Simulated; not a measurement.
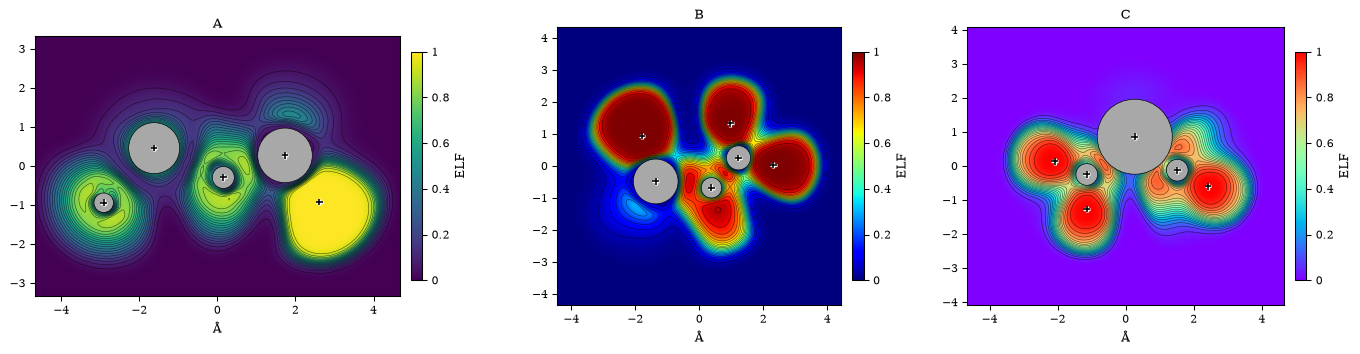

The ELF of 3 systems, each on a plane through atoms (crosses mark nuclei in the plane; grey discs cover the cores).

The calculation used isolated molecule in a Gaussian basis; Kohn-Sham density functional theory, functional PBE0.

System 1: CH$_{5}$NOSi, the plane of atoms N2, C1 and H6. Geometry: PBE0-D4/def2-SVP.

```yaml
atoms:
  - { symbol: C, position_ang: [-1.5575, 0.2063, 0.6458] }
  - { symbol: N, position_ang: [-0.4409, 0.7474, 0.4210] }
  - { symbol: O, position_ang: [1.1605, 1.2920, -1.7868] }
  - { symbol: Si, position_ang: [-0.0957, 1.8752, -0.8752] }
  - { symbol: H, position_ang: [-2.4774, 0.3841, 0.0453] }
  - { symbol: H, position_ang: [-1.6836, -0.5029, 1.4864] }
  - { symbol: H, position_ang: [-1.2372, 2.0438, -1.8234] }
  - { symbol: H, position_ang: [0.2434, 3.1681, -0.2104] }
  - { symbol: H, position_ang: [1.9672, 1.0786, -1.3080] }
```

System 2: F$_{2}$H$_{3}$N$_{2}$V (SMILES [NH]=[V]([NH2])([F])[F]), the plane of atoms V5, N4 and H8. Geometry: PBE0-D4/def2-SVP.

```xyz
8

F    -0.4277   -0.1242   -2.0643
F     1.2832    1.5701   -0.5851
N    -1.1873    0.8744    0.3699
N     0.6439   -1.0560    0.4629
V     0.0561    0.3562   -0.4748
H    -1.9984    1.3353    0.7800
H     0.2704   -1.4328    1.3267
H     1.4519   -1.5802    0.1288
```

System 3: F$_{3}$H$_{3}$OSiSn (SMILES [F][Sn]([F])([F])[O][SiH3]), the plane of atoms O4, Si5 and H9. Geometry: PBE0-D4/def2-SVP; core potentials replace the inner electrons of Sn.

```yaml
atoms:
  - { symbol: F, position_ang: [2.6234, -1.8804, -0.2485] }
  - { symbol: F, position_ang: [1.7616, 0.5137, -1.9958] }
  - { symbol: F, position_ang: [-0.0099, -1.9975, -1.8532] }
  - { symbol: O, position_ang: [0.2100, -0.1228, 0.6983] }
  - { symbol: Si, position_ang: [-1.1191, 0.8617, 0.9835] }
  - { symbol: Sn, position_ang: [1.1257, -0.8559, -0.8276] }
  - { symbol: H, position_ang: [-2.3517, 0.2332, 0.4242] }
  - { symbol: H, position_ang: [-0.9168, 2.1942, 0.3427] }
  - { symbol: H, position_ang: [-1.2348, 1.0074, 2.4594] }
```

Which map belongs to which system?

Panel A is system 3, F$_{3}$H$_{3}$OSiSn: the plane holds F, O, Si, Sn and H. Si–O (1.68 Å): the ELF peaks at about 0.85 between the atoms (a shared but strongly polarised pair). Panel B is system 1, CH$_{5}$NOSi: the plane holds C, N, Si and H. C–N (1.26 Å): the ELF peaks at about 0.90 between the atoms (a multiple bond). Panel C is system 2, F$_{2}$H$_{3}$N$_{2}$V: the plane holds N, V and H. V–N (1.59 Å): the ELF peaks at about 0.75 in the valence shell of N, 0.5 Å from its nucleus, and is about 0.30 at the midpoint.

Time and hardware: 3 timed runs behind this (inputs of 8 to 9 atoms) took 5.1 to 9.9 s of wall time each, on 2 threads of Arm Neoverse V2. Launch command: `dft run input.yaml --threads 2 --pin off --max-ram 5220MiB --events-out events.jsonl --progress --plain --runs-dir runs`. The hosts were shared, and the program was a development build.
